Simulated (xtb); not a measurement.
# Run report: CH$_{5}$SSi, frequency calculation (part 1 of 2)

CH$_{5}$SSi, multiplicity 2, SMILES C[SiH2][S], computed with GFN2-xTB (xtb 6.7.1 later snapshot).

The geometry was optimised with GFN2-xTB.

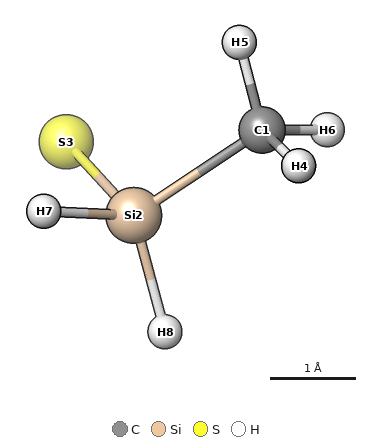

Fig. 1: The input geometry (ball-and-stick view, seen at a tilt; atoms are numbered from 1 in the order of the input). Bond lengths as drawn: C–H 1.09 Å, C–Si 1.90 Å, H–Si 1.46 Å and S–Si 2.12 Å.

**Input file (mol.xyz)**
```
8

C     -0.58950     0.79892    -0.21153
Si     0.43910    -0.77667     0.03593
S      1.80691    -0.45739     1.62838
H     -1.30074     0.66472    -1.02047
H      0.04422     1.64671    -0.45709
H     -1.14527     1.04989     0.68780
H      1.23915    -1.07972    -1.14663
H     -0.40157    -1.90375     0.42772
```

Run on 1 thread of Arm Neoverse V1, 24 GiB of memory available, shared host.

Launch command:
```bash
xtb mol.xyz --ptb --chrg 0 --uhf 1 --raman --hess > run.log 2> xtb.err
```

**Output**
```
* xtb version 6.7.1
   ID    Z sym.   atoms
    1    6 C      1
    2   14 Si     2
    3   16 S      3
    4    1 H      4-8

           -------------------------------------------------
          |                Calculation Setup                |
           -------------------------------------------------

          program call               : xtb mol.xyz --ptb --chrg 0 --uhf 1 --raman --hess
          coordinate file            : mol.xyz
          omp threads                :                     1

           -------------------------------------------------
          |                 G F N 2 - x T B                 |
           -------------------------------------------------

      * Hamiltonian:
        H0-scaling (s, p, d)           1.850000    2.230000    2.230000
        zeta-weighting                 0.500000
      * Dispersion:
        s8                             2.700000
        a1                             0.520000
        a2                             5.000000
        s9                             5.000000
      * Repulsion:
        kExp                           1.500000    1.000000
        rExp                           1.000000
      * Coulomb:
        alpha                          2.000000
        third order                    shell-resolved
        anisotropic                    true
        a3                             3.000000
        a5                             4.000000
        cn-shift                       1.200000
        cn-exp                         4.000000
        max-rad                        5.000000

          ...................................................
          :                      SETUP                      :
          :.................................................:
          :  # basis functions                  29          :
          :  # atomic orbitals                  27          :
          :  # shells                           13          :
          :  # electrons                        19          :
          :  max. iterations                   250          :
          :  Hamiltonian                  GFN2-xTB          :
          :  restarted?                      false          :
          :  GBSA solvation                  false          :
          :  PC potential                    false          :
          :  electronic temp.          300.0000000     K    :
          :  accuracy                    1.0000000          :
          :  -> integral cutoff          0.2500000E+02      :
          :  -> integral neglect         0.1000000E-07      :
          :  -> SCF convergence          0.1000000E-05 Eh   :
          :  -> wf. convergence          0.1000000E-03 e    :
          :  Broyden damping             0.4000000          :
          :  net charge                          0          :
          :  unpaired electrons                  1          :
          ...................................................

 iter      E             dE          RMSdq      gap      omega  full diag
   1     -9.6551733 -0.965517E+01  0.625E+00    6.16       0.0  T
   2     -9.7221294 -0.669561E-01  0.395E+00    4.60       1.0  T
   3     -9.7324502 -0.103207E-01  0.421E+00    5.23       1.0  T
   4     -9.7365678 -0.411763E-02  0.166E+00    5.52       1.0  T
   5     -9.7387488 -0.218102E-02  0.861E-01    5.35       1.0  T
   6     -9.7380854  0.663428E-03  0.915E-01    5.40       1.0  T
   7     -9.7389621 -0.876752E-03  0.238E-01    5.34       1.0  T
   8     -9.7389739 -0.117755E-04  0.277E-01    5.31       1.0  T
   9     -9.7390129 -0.389773E-04  0.627E-02    5.32       1.0  T
  10     -9.7390131 -0.205639E-06  0.471E-02    5.32       1.0  T
  11     -9.7390141 -0.104150E-05  0.212E-02    5.32       1.7  T
  12     -9.7390144 -0.207778E-06  0.920E-03    5.32       3.8  T
  13     -9.7390146 -0.234275E-06  0.368E-03    5.32       9.6  T
  14     -9.7390146  0.272463E-08  0.328E-03    5.32      10.8  T
  15     -9.7390146 -0.835697E-08  0.931E-04    5.32      38.0  T
  16     -9.7390146 -0.569926E-09  0.290E-04    5.32     122.0  T

   *** convergence criteria satisfied after 16 iterations ***

         #    Occupation            Energy/Eh            Energy/eV
      -------------------------------------------------------------
         1        2.0000           -0.7529925             -20.4900
       ...           ...                  ...                  ...
         4        2.0000           -0.4860115             -13.2250
         5        2.0000           -0.4858583             -13.2209
         6        2.0000           -0.4487372             -12.2108
         7        2.0000           -0.4346227             -11.8267
         8        2.0000           -0.4188777             -11.3982
         9        1.5339           -0.3893272             -10.5941
        10        1.4661           -0.3890690             -10.5871 (HOMO)
        11                         -0.1935641              -5.2671 (LUMO)
        12                         -0.1830266              -4.9804
        13                         -0.1675406              -4.5590
        14                         -0.0735164              -2.0005
        15                         -0.0710508              -1.9334
       ...                                ...                  ...
        27                          0.7032234              19.1357
      -------------------------------------------------------------
                  HL-Gap            0.1955049 Eh            5.3200 eV
             Fermi-level           -0.3402574 Eh           -9.2589 eV

 SCC (total)                   0 d,  0 h,  0 min,  0.005 sec
 SCC setup                      ...        0 min,  0.000 sec (  1.332%)
 Dispersion                     ...        0 min,  0.000 sec (  0.608%)
 classical contributions        ...        0 min,  0.000 sec (  0.143%)
 integral evaluation            ...        0 min,  0.001 sec ( 11.948%)
 iterations                     ...        0 min,  0.003 sec ( 64.774%)
 molecular gradient             ...        0 min,  0.001 sec ( 19.381%)
 printout                       ...        0 min,  0.000 sec (  1.523%)

         :::::::::::::::::::::::::::::::::::::::::::::::::::::
         ::                     SUMMARY                     ::
         :::::::::::::::::::::::::::::::::::::::::::::::::::::
         :: total energy              -9.645923697568 Eh    ::
         :: gradient norm              0.000088189303 Eh/a0 ::
         :: HOMO-LUMO gap              5.319959566596 eV    ::
         ::.................................................::
         :: SCC energy                -9.739012665410 Eh    ::
         :: -> isotropic ES            0.018419363081 Eh    ::
         :: -> anisotropic ES          0.000930100670 Eh    ::
         :: -> anisotropic XC          0.003665438650 Eh    ::
         :: -> dispersion             -0.004272331786 Eh    ::
         :: repulsion energy           0.093088967843 Eh    ::
         :: add. restraining           0.000000000000 Eh    ::
         :: total charge               0.000000000000 e     ::
         :::::::::::::::::::::::::::::::::::::::::::::::::::::

           -------------------------------------------------
          |                Numerical Hessian                |
           -------------------------------------------------
step length          :   0.00500
SCC accuracy         :   0.30000
Hessian scale factor :   1.00000
frozen atoms in %    :   0.00000    0
RMS gradient         :   0.00009
estimated CPU  time      0.00 min
Hessian matrix computed using GFN2-xTB.

           -------------------------------------------------
          |                      P T B                      |
           -------------------------------------------------

                              @@@ @

Calculating vibrational intensities using PTB ...
estimated CPU  time      0.01 min
... done.

writing file <hessian>, containing the non-mass-weighted Hessian matrix in atomic units (Eₕ/Bohr²).

 projected vibrational frequencies (cm⁻¹)
eigval :       -0.00    -0.00    -0.00     0.00     0.00     0.00
eigval :      119.81   160.42   431.15   502.24   562.71   653.63
eigval :      741.67   757.71   824.15   830.95  1350.42  1472.35
eigval :     1472.54  2276.35  2292.84  3035.68  3036.88  3046.39
           -------------------------------------------------
          |                Property Printout                |
           -------------------------------------------------

    * Orbital Energies and Occupations

         #    Occupation            Energy/Eh            Energy/eV
      -------------------------------------------------------------
         1        2.0000           -0.7529922             -20.4900
         2        2.0000           -0.6802469             -18.5105
         3        2.0000           -0.5789729             -15.7547
         4        2.0000           -0.4860114             -13.2250
         5        2.0000           -0.4858581             -13.2209
         6        2.0000           -0.4487369             -12.2108
         7        2.0000           -0.4346223             -11.8267
         8        2.0000           -0.4188777             -11.3982
         9        1.5339           -0.3893276             -10.5941
        10        1.4661           -0.3890692             -10.5871 (HOMO)
        11                         -0.1935635              -5.2671 (LUMO)
        12                         -0.1830260              -4.9804
        13                         -0.1675400              -4.5590
        14                         -0.0735162              -2.0005
        15                         -0.0710504              -1.9334
        16                         -0.0483966              -1.3169
        17                          0.0018734               0.0510
        18                          0.0018764               0.0511
        19                          0.0485404               1.3209
        20                          0.0532748               1.4497
        21                          0.1717871               4.6746
       ...                                ...                  ...
        27                          0.7032238              19.1357
      -------------------------------------------------------------
                  HL-Gap            0.1955057 Eh            5.3200 eV
             Fermi-level           -0.3402574 Eh           -9.2589 eV

     #   Z          covCN         q      C6AA      α(0)
     1   6          3.650    -0.191    24.614     7.127
     2  14          3.591     0.479    98.753    19.095
     3  16          0.877    -0.262   150.254    20.733
     4   1          0.925     0.029     2.607     2.525
     5   1          0.925     0.043     2.412     2.429
     6   1          0.925     0.043     2.412     2.428
     7   1          0.919    -0.071     4.634     3.367
     8   1          0.919    -0.071     4.635     3.367
```

Run time: the xtb run behind this (8 atoms in its input) took 0.94 s (wall time) on one thread of Arm Neoverse V1. The machine was shared, so the time is rough.
